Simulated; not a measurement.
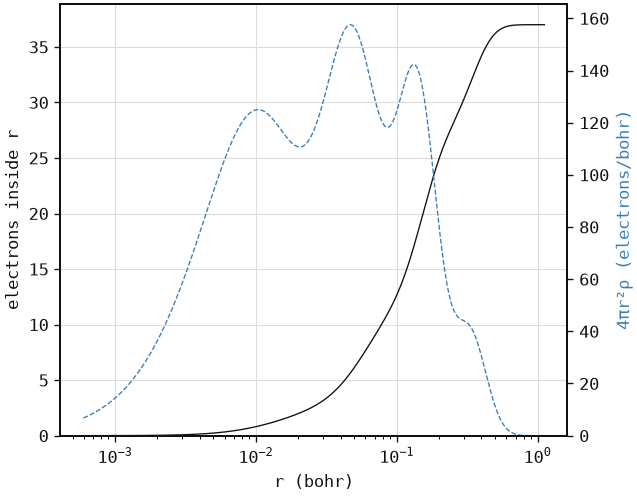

The polonium ion Po⁴⁷⁺; electrons: [Kr] 4d1 (4d3/2: 1). All numbers are computed, not measured: Dirac Kohn-Sham, PBE, spin-unpolarised, spherical densities, finite nucleus (the in-house radial solver).

The plot shows the number of electrons inside radius r (solid) and the radial density 4πr²ρ (dashed).

Question: Describe it and give its main numbers.

Answer: The count levels off at 37 electrons. Half of them lie within 0.143 bohr, 90 % within 0.373 bohr and 99 % within 0.552 bohr. The radial density has minima at 0.0205 and 0.0859 bohr, where the count stands at 2.0 and 10.9; these part the shells that the density resolves.

The run behind this took 0.1 s (wall time) on one thread (processor not recorded).
